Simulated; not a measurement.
# Geometry relaxation, with input and output: Al32NaN32 (part 1 of 3)

The run: geometry relaxation of Al32NaN32 (defect cell, 65 atoms in the cell). Method and program: DFT, PBEsol, PAW, plane waves.

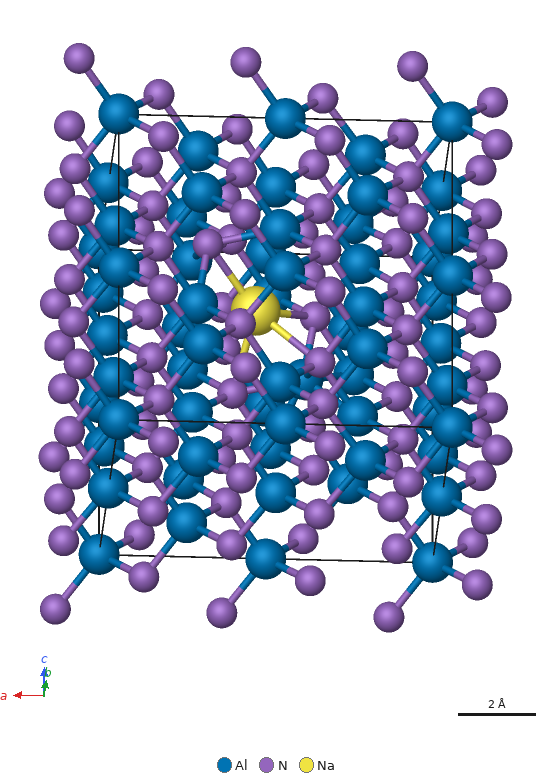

**Figure 1.** The structure as given in the input (ball-and-stick view of the cell of the calculation, seen at an oblique angle; bonded neighbours outside the cell are drawn too).

## Input file
```yaml
crystal:
  lattice:
    - [8.755444, 0.000000, 0.000000]
    - [0.000000, 8.755444, 0.000000]
    - [0.000000, 0.000000, 8.755444]
  atoms:
    - { symbol: Al, position: [0.999626, 0.998684, 0.001654] }
    - { symbol: Al, position: [0.998066, 0.996564, 0.499438] }
    - { symbol: Al, position: [0.001810, 0.500703, 0.996720] }
    - { symbol: Al, position: [0.004343, 0.500396, 0.496845] }
    - { symbol: Al, position: [0.500211, 0.003067, 0.997692] }
    - { symbol: Al, position: [0.502207, 0.999414, 0.499597] }
    - { symbol: Al, position: [0.499266, 0.498358, 0.995686] }
    - { symbol: Al, position: [0.412111, 0.406252, 0.410239], spin: 0.2 }
    - { symbol: Al, position: [0.251873, 0.248302, 0.994074] }
    - { symbol: Al, position: [0.250918, 0.249397, 0.498113] }
    - { symbol: Al, position: [0.245299, 0.752479, 0.995815] }
    - { symbol: Al, position: [0.250255, 0.751373, 0.499236] }
    - { symbol: Al, position: [0.751721, 0.251652, 0.999987] }
    - { symbol: Al, position: [0.749208, 0.249206, 0.503432] }
    - { symbol: Al, position: [0.746656, 0.749474, 0.996990] }
    - { symbol: Al, position: [0.748049, 0.746703, 0.499257], spin: 0.2 }
    - { symbol: Al, position: [0.254121, 0.002225, 0.250778] }
    - { symbol: Al, position: [0.252792, 0.999838, 0.754320] }
    - { symbol: Al, position: [0.254228, 0.503293, 0.250591] }
    - { symbol: Al, position: [0.247777, 0.500828, 0.750826] }
    - { symbol: Al, position: [0.746270, 0.001391, 0.253914] }
    - { symbol: Al, position: [0.749796, 0.997421, 0.751612] }
    - { symbol: Al, position: [0.749221, 0.500511, 0.251599] }
    - { symbol: Al, position: [0.750705, 0.499090, 0.749785] }
    - { symbol: Al, position: [0.998594, 0.246990, 0.246733] }
    - { symbol: Al, position: [0.002419, 0.250100, 0.748128] }
    - { symbol: Al, position: [0.000145, 0.747711, 0.250376] }
    - { symbol: Al, position: [0.996144, 0.746172, 0.747639] }
    - { symbol: Al, position: [0.500552, 0.252631, 0.248656] }
    - { symbol: Al, position: [0.499063, 0.249527, 0.750053] }
    - { symbol: Al, position: [0.501060, 0.748015, 0.247800] }
    - { symbol: Al, position: [0.501262, 0.747965, 0.747745], spin: 0.2 }
    - { symbol: N, position: [0.125885, 0.126442, 0.123783] }
    - { symbol: N, position: [0.125101, 0.124447, 0.627037] }
    - { symbol: N, position: [0.125327, 0.626468, 0.123819] }
    - { symbol: N, position: [0.125325, 0.624405, 0.622120] }
    - { symbol: N, position: [0.625644, 0.121141, 0.126456] }
    - { symbol: N, position: [0.628018, 0.121480, 0.628158] }
    - { symbol: N, position: [0.622172, 0.624538, 0.126797] }
    - { symbol: N, position: [0.714818, 0.714107, 0.708714], spin: 0.2 }
    - { symbol: N, position: [0.377871, 0.376419, 0.126778] }
    - { symbol: N, position: [0.373803, 0.372274, 0.630528] }
    - { symbol: N, position: [0.379908, 0.870043, 0.125911] }
    - { symbol: N, position: [0.371169, 0.874809, 0.627307] }
    - { symbol: N, position: [0.876765, 0.376568, 0.121643] }
    - { symbol: N, position: [0.875841, 0.374539, 0.623887] }
    - { symbol: N, position: [0.871788, 0.877784, 0.122478] }
    - { symbol: N, position: [0.872785, 0.873111, 0.627402] }
    - { symbol: N, position: [0.373323, 0.127654, 0.378459] }
    - { symbol: N, position: [0.373921, 0.126539, 0.875144] }
    - { symbol: N, position: [0.374317, 0.623283, 0.370663] }
    - { symbol: N, position: [0.376463, 0.625888, 0.872895] }
    - { symbol: N, position: [0.875273, 0.126648, 0.373665] }
    - { symbol: N, position: [0.872957, 0.126347, 0.874601] }
    - { symbol: N, position: [0.877661, 0.623047, 0.373115] }
    - { symbol: N, position: [0.874642, 0.622347, 0.870606] }
    - { symbol: N, position: [0.128387, 0.373494, 0.375535] }
    - { symbol: N, position: [0.128022, 0.374363, 0.877104] }
    - { symbol: N, position: [0.127529, 0.876363, 0.371601] }
    - { symbol: N, position: [0.123138, 0.873184, 0.874708] }
    - { symbol: N, position: [0.621166, 0.372126, 0.373700] }
    - { symbol: N, position: [0.624031, 0.372951, 0.877285] }
    - { symbol: N, position: [0.627595, 0.876387, 0.379205] }
    - { symbol: N, position: [0.624243, 0.875358, 0.874434] }
    - { symbol: Na, position: [0.563247, 0.560362, 0.562054], spin: 0.2 }
  symmetry: { detect: false }
kpoints:
  mp_grid: { grid: [1, 1, 1], shift: [0.25, 0.25, 0.25] }
hamiltonian:
  xc: pbesol
magnetization:
  spin_polarized: true
scf:
  occupations: { method: fermi_dirac, width: 0.01 }
relax:
  f_tol: 0.03
  max_steps: 80
  escape_saddle: false
  adjacent_minimum: "off"
output:
  forces: true
  eigenvalues: true
  populations: true
```

Run as:
```bash
dft run in.yaml --threads 8 --pin off --max-ram 13300MiB --runs-dir r --events-out ev --progress --plain
```

## Output
```
Pseudopotentials: kind: paw
Functional definition: PBEsol
  exchange = pbesol_x
  correlation = pbesol_c
Crystal: 65 atoms, lattice volume = 671.173 Å³
Basis set: ecut = 420 eV, 13205 PW (Γ), exchange–correlation on 120×120×120 points (8 copies of the dense FFT grid, shifted against one another)
Bands: 198, of which v1, the nominal top of the filled ones, is band 133 counted from 1 (132 counted from 0)
Symmetry: 1 space group operations
k-points: 1
Non-local potential: Al, projectors of the file, l = 0: 2, l = 1: 2, l = 2: 1
Non-local potential: N, projectors of the file, l = 0: 2, l = 1: 2, l = 2: 1
Non-local potential: Na, projectors of the file, l = 0: 3, l = 1: 2, l = 2: 1
PAW form: soft (Blöchl's): semilocal exchange-correlation on the pseudo side does not see the compensation charge
PAW frozen core: Al, regenerated for the run's functional, and the local potential with it (the file was generated under x = pbe(κ = 0.804, μ = 0.2195149727645171), c = pbe(β = 0.06672455060314922))
PAW frozen core: N, regenerated for the run's functional, and the local potential with it (the file was generated under x = pbe(κ = 0.804, μ = 0.2195149727645171), c = pbe(β = 0.06672455060314922))
PAW frozen core: Na, regenerated for the run's functional, and the local potential with it (the file was generated under x = pbe(κ = 0.804, μ = 0.2195149727645171), c = pbe(β = 0.06672455060314922))
PAW one-centre angular grid: Al, 110 points (default); XC on 64 Gauss nodes
PAW one-centre angular grid: N, 110 points (default); XC on 64 Gauss nodes
PAW one-centre angular grid: Na, 110 points (default); XC on 64 Gauss nodes
Initial density: superposition of atomic densities (chi_scale 0.1, normalization cell, long waves kept (reshape's long-wave potential 0.36 eV rms))
Starting moments: Σ|m| = 1 μB on 5 of 65 sites
Initial wavefunctions: pseudopotential atomic-orbital guess
Functional: x = pbesol(κ = 0.804, μ = 0.12345679012345678), c = pbesol(β = 0.046)
SCF iter   1: F=—  HF=-30489.885459 eV  |F-HF|=—  |Δ(HF+E_count)|=         —  Δρ=6.30e-2 (↑6.28e-2 ↓6.30e-2)  dr2=1.34e2  dr2_m=1.89e-1  M=0.933 μB ∫|m|=1.007 μB  β_m=0.30  ethr=3.10e-3  ⟨swp⟩=6.0  Hψ=1732  notcnv=0  defer=60
preconditioner: auto → Resta (q_TF=auto, 2.337 Å⁻¹)  ε∞=3.7  [insulator: Δε(μ)=0.067 eV  Ē_g=13.858 eV  σ=0.010 eV  W_gap=0.93  n_scr=146 (ndim 8)  ℏωp=23.0 eV  f_vac=0.000  D(μ)=6.51/eV (n_scr^D=26)  ε∞_Penn≈3.7]
spin=Collinear: Resta preconditioning applied to the charge; magnetization (m = ρ↑ − ρ↓) channel mixes plain (no charge-response kernel on spin).
SCF iter   2: F=—  HF=-30459.340848 eV  |F-HF|=—  |Δ(HF+E_count)|=    3.05e1  Δρ=3.14e-2 (↑3.10e-2 ↓3.14e-2)  dr2=3.39e1  dr2_m=9.49e-2  M=1.000 μB ∫|m|=1.053 μB  β_m=0.30  ethr=3.10e-3  ⟨swp⟩=3.0  Hψ=755  notcnv=0  defer=112
SCF iter   3: F=—  HF=-30449.847403 eV  |F-HF|=—  |Δ(HF+E_count)|=    9.49e0  Δρ=1.65e-2 (↑1.59e-2 ↓1.65e-2)  dr2=4.20e0  dr2_m=3.85e-2  M=1.000 μB ∫|m|=1.037 μB  β_m=0.30  ethr=3.10e-3  ⟨swp⟩=3.0  Hψ=578  notcnv=0  defer=112
SCF iter   4: F=—  HF=-30448.766027 eV  |F-HF|=—  |Δ(HF+E_count)|=    1.08e0  Δρ=5.09e-3 (↑4.97e-3 ↓5.09e-3)  dr2=3.40e-1  dr2_m=1.82e-2  M=1.000 μB ∫|m|=1.032 μB  β_m=0.30  ethr=1.59e-3  ⟨swp⟩=2.0  Hψ=482  notcnv=0  defer=112
SCF iter   5: F=—  HF=-30448.741847 eV  |F-HF|=—  |Δ(HF+E_count)|=   2.42e-2  Δρ=2.00e-3 (↑2.00e-3 ↓1.69e-3)  dr2=5.73e-2  dr2_m=1.01e-2  M=1.000 μB ∫|m|=1.031 μB  β_m=0.30  ethr=1.28e-4  ⟨swp⟩=3.5  Hψ=569  notcnv=0  defer=112
SCF iter   6: F=—  HF=-30448.740448 eV  |F-HF|=—  |Δ(HF+E_count)|=   1.40e-3  Δρ=1.16e-3 (↑1.16e-3 ↓1.09e-3)  dr2=6.01e-3  dr2_m=5.74e-3  M=1.000 μB ∫|m|=1.032 μB  β_m=0.30  ethr=2.16e-5  ⟨swp⟩=3.0  Hψ=543  notcnv=0  defer=112
SCF iter   7: F=—  HF=-30448.744675 eV  |F-HF|=—  |Δ(HF+E_count)|=   4.23e-3  Δρ=7.91e-4 (↑7.91e-4 ↓7.78e-4)  dr2=1.44e-3  dr2_m=3.21e-3  M=1.000 μB ∫|m|=1.031 μB  β_m=0.30  ethr=2.27e-6  ⟨swp⟩=2.0  Hψ=633  notcnv=0  defer=117
Mixer restart at iter 7: flushing history
spin-set hold released at iteration 7 (site moments contracting): the magnetisation degrees of freedom join the quasi-Newton model from the next iteration; the mixer history was flushed
SCF iter   8: F=—  HF=-30448.746798 eV  |F-HF|=—  |Δ(HF+E_count)|=   2.12e-3  Δρ=5.90e-4 (↑5.90e-4 ↓5.67e-4)  dr2=7.77e-4  dr2_m=1.75e-3  M=1.000 μB ∫|m|=1.031 μB  β_m=0.65  ethr=5.44e-7  ⟨swp⟩=2.0  Hψ=512  notcnv=0  defer=117
SCF iter   9: F=—  HF=-30448.749733 eV  |F-HF|=—  |Δ(HF+E_count)|=   2.93e-3  Δρ=7.50e-5 (↑4.92e-5 ↓7.50e-5)  dr2=4.37e-5  dr2_m=1.61e-5  M=1.000 μB ∫|m|=1.033 μB  β_m=0.70  ethr=2.93e-7  ⟨swp⟩=3.0  Hψ=757  notcnv=0  defer=117
SCF iter  10: F=—  HF=-30448.749757 eV  |F-HF|=—  |Δ(HF+E_count)|=   2.39e-5  Δρ=4.19e-5 (↑4.19e-5 ↓2.28e-5)  dr2=2.14e-5  dr2_m=2.97e-6  M=1.000 μB ∫|m|=1.032 μB  β_m=0.70  ethr=8.49e-9  ⟨swp⟩=18.5  Hψ=2597  notcnv=0
SCF iter  11: F=—  HF=-30448.749757 eV  |F-HF|=—  |Δ(HF+E_count)|=   3.60e-7  Δρ=2.05e-5 (↑9.71e-6 ↓2.05e-5)  dr2=6.23e-6  dr2_m=5.81e-7  M=1.000 μB ∫|m|=1.032 μB  β_m=0.66  ethr=8.08e-9  ⟨swp⟩=5.0  Hψ=1336  notcnv=0
SCF iter  12: F=—  HF=-30448.749757 eV  |F-HF|=—  |Δ(HF+E_count)|=   4.87e-7  Δρ=5.86e-6 (↑5.86e-6 ↓4.77e-6)  dr2=2.46e-7  dr2_m=1.21e-7  M=1.000 μB ∫|m|=1.032 μB  β_m=0.66  ethr=2.35e-9  ⟨swp⟩=4.0  Hψ=1078  notcnv=0
SCF iter  13: F=-30448.749757 eV  HF=-30448.749757 eV  |F-HF|=2.71e-8  |Δ(HF+E_count)|=   7.17e-8  Δρ=2.25e-6 (↑2.25e-6 ↓2.24e-6)  dr2=5.18e-9  dr2_m=2.94e-8  M=1.000 μB ∫|m|=1.032 μB  ethr=9.29e-11  ⟨swp⟩=2.0  Hψ=669  notcnv=0
SCF 1 converged in 13 iterations: F = -30448.749757 eV  dr2 = 5.18e-9
  greatest PAW one-centre occupation: 1.000 electrons in one spin orbital (limit 2), on the Na atom at site 64 (counted from 0), in its partial waves of l = 1
relax step   1: F+E_penalty+E_count = -30448.74975693 eV  Δ(F+E_penalty+E_count) = +0.000e0 eV  max|allowed force component| = 5.901e0 eV/Å  Δτ_max = 0.0000 Å  (13 SCF iters, dr2 threshold 2.25e-5 eV, accepted)
Initial density: handed on by an earlier stage of this run
Starting moments: Σ|m| = 1 μB on 5 of 65 sites; this step starts from the density that it was given
Initial wavefunctions: those handed on with the density
iter 1 solved again at ethr=2.01e-4 eV; its pass at ethr=3.10e-3 eV (dr2=5.33e-1 eV) is discarded
SCF iter   1: F=—  HF=-30453.542466 eV  |F-HF|=—  |Δ(HF+E_count)|=         —  Δρ=4.37e-3 (↑4.37e-3 ↓4.27e-3)  dr2=5.34e-1  dr2_m=4.85e-3  M=1.000 μB ∫|m|=1.035 μB  β_m=0.30  ethr=2.01e-4  ⟨swp⟩=1.0  Hψ=1392  notcnv=0  defer=116
preconditioner: auto → Resta (q_TF=auto, 2.337 Å⁻¹)  ε∞=4.1  [insulator: Δε(μ)=0.464 eV  Ē_g=12.968 eV  σ=0.010 eV  W_gap=1.00  n_scr=146 (ndim 8)  ℏωp=23.0 eV  f_vac=0.000  D(μ)=0.00/eV (n_scr^D=0)  ε∞_Penn≈4.1]
spin=Collinear: Resta preconditioning applied to the charge; magnetization (m = ρ↑ − ρ↓) channel mixes plain (no charge-response kernel on spin).
SCF iter   2: F=—  HF=-30453.443366 eV  |F-HF|=—  |Δ(HF+E_count)|=   9.91e-2  Δρ=2.24e-3 (↑2.24e-3 ↓2.19e-3)  dr2=1.14e-1  dr2_m=2.03e-3  M=1.000 μB ∫|m|=1.034 μB  β_m=0.40  ethr=2.01e-4  ⟨swp⟩=2.0  Hψ=478  notcnv=0  defer=116
SCF iter   3: F=—  HF=-30453.418755 eV  |F-HF|=—  |Δ(HF+E_count)|=   2.46e-2  Δρ=1.04e-3 (↑1.04e-3 ↓1.02e-3)  dr2=2.10e-2  dr2_m=4.32e-4  M=1.000 μB ∫|m|=1.033 μB  β_m=0.57  ethr=4.29e-5  ⟨swp⟩=2.0  Hψ=472  notcnv=0  defer=122
SCF iter   4: F=—  HF=-30453.413990 eV  |F-HF|=—  |Δ(HF+E_count)|=   4.77e-3  Δρ=2.08e-4 (↑2.08e-4 ↓1.89e-4)  dr2=8.77e-4  dr2_m=1.32e-5  M=1.000 μB ∫|m|=1.034 μB  β_m=0.65  ethr=7.92e-6  ⟨swp⟩=2.0  Hψ=478  notcnv=0  defer=122
relax step   2: F+E_penalty+E_count = -30453.41380381 eV  Δ(F+E_penalty+E_count) = -4.664e0 eV  max|allowed force component| = 3.724e0 eV/Å  Δτ_max = 0.1908 Å  (6 SCF iters, dr2 threshold 1.00e-4 eV, accepted)
preconditioner: auto → Resta (q_TF=auto, 2.337 Å⁻¹)  ε∞=4.1  [insulator: Δε(μ)=0.457 eV  Ē_g=13.026 eV  σ=0.010 eV  W_gap=1.00  n_scr=146 (ndim 8)  ℏωp=23.0 eV  f_vac=0.000  D(μ)=0.00/eV (n_scr^D=0)  ε∞_Penn≈4.1]
spin=Collinear: Resta preconditioning applied to the charge; magnetization (m = ρ↑ − ρ↓) channel mixes plain (no charge-response kernel on spin).
relax step   3: F+E_penalty+E_count = -30456.01792358 eV  Δ(F+E_penalty+E_count) = -2.604e0 eV  max|allowed force component| = 1.318e0 eV/Å  Δτ_max = 0.2000 Å  (6 SCF iters, dr2 threshold 1.00e-4 eV, accepted)
preconditioner: auto → Resta (q_TF=auto, 2.337 Å⁻¹)  ε∞=4.1  [insulator: Δε(μ)=0.484 eV  Ē_g=13.035 eV  σ=0.010 eV  W_gap=1.00  n_scr=146 (ndim 8)  ℏωp=23.0 eV  f_vac=0.000  D(μ)=0.00/eV (n_scr^D=0)  ε∞_Penn≈4.1]
spin=Collinear: Resta preconditioning applied to the charge; magnetization (m = ρ↑ − ρ↓) channel mixes plain (no charge-response kernel on spin).
```

Timing: a run of the PBEsol relaxation behind this (65 atoms in its input) needed 26 s (wall time) on 8 threads of Intel Xeon 6975P-C. The host was shared, and the program was a development build.
